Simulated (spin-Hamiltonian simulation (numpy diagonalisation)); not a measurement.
# Muon spin polarisation beside ¹H nuclei

Without an applied field, a muon's spin precesses in the fields of nearby nuclear moments. The curve is computed for a muon at rest with two ¹H nuclei on opposite sides at 1.64 and 1.92 Å, averaged over a powder.

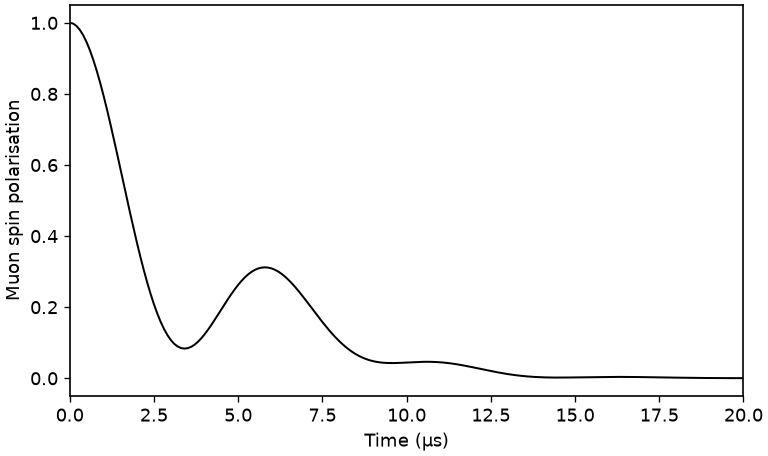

The polarisation first falls to 0.08 at 3.4 µs. The beat pattern contains several frequencies, the strongest near 0.17 and 0.13 MHz. They scale with the dipolar frequency (μ₀/4π) h γ_μ γ_n / r³, 0.087 MHz for the nearest ¹H nucleus, and so with 1/r³: the signal measures the distance to them. The whole curve is multiplied by a slow Gaussian damping (0.19 µs⁻¹) that stands for all other nuclei, so it tends to zero at long times.
